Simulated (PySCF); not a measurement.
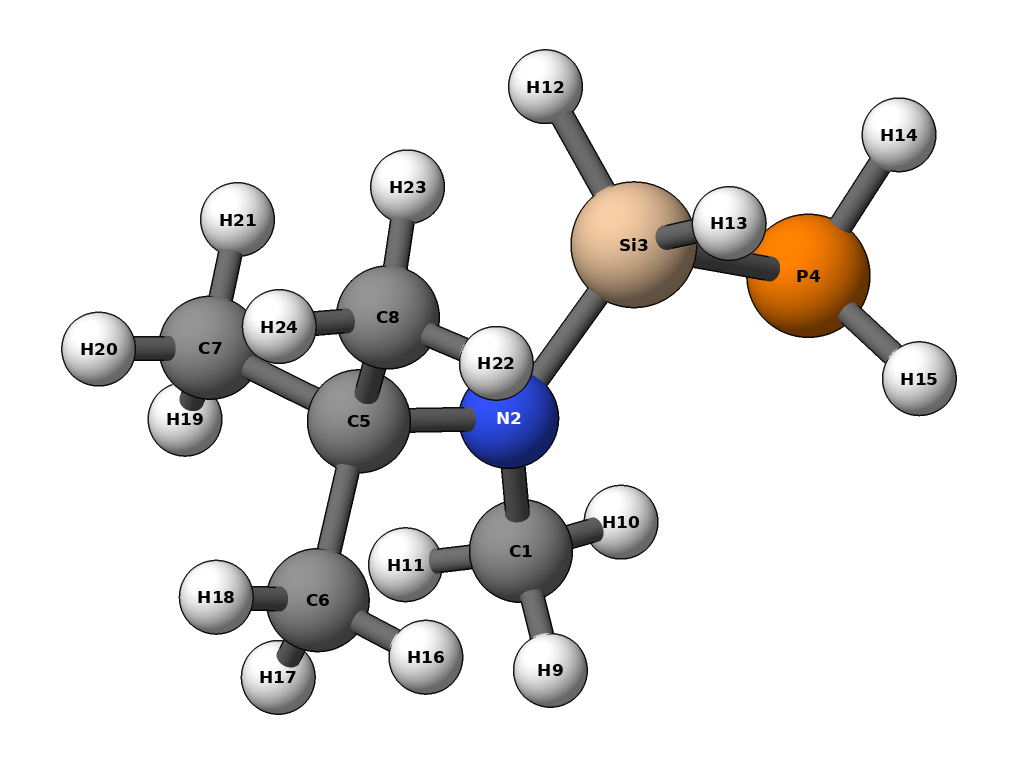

Computed geometry: GFN2-xTB optimisation. No frequency run is at hand to confirm it as a minimum. Level of theory: GIAO PBE0/pcSseg-1 NMR shielding, non-relativistic, gas phase (PySCF 2.14.0). Principal shieldings σ11 ≤ σ22 ≤ σ33, span Ω = σ33 − σ11, skew κ = 3(σiso − σ22)/Ω.

Give the shielding tensors of the P atoms.

```tsv
atom	σ11	σ22	σ33	σiso	Ω	κ
P4	551.1	606.5	695.6	617.7	144.5	0.23
```

Shieldings and span in ppm.

The geometry is semi-empirical. Around P, Si such bond lengths and angles can be off by a tenth of an ångström or more and by several degrees, and values that hang on the shape move with them.

Timing: the PBE0/pcSseg-1 NMR shielding run behind this (24 atoms in its input) took 64 s of wall time on one thread of Arm Neoverse V2, with a peak memory of 1.1 GiB. The host was shared, so the time is rough.
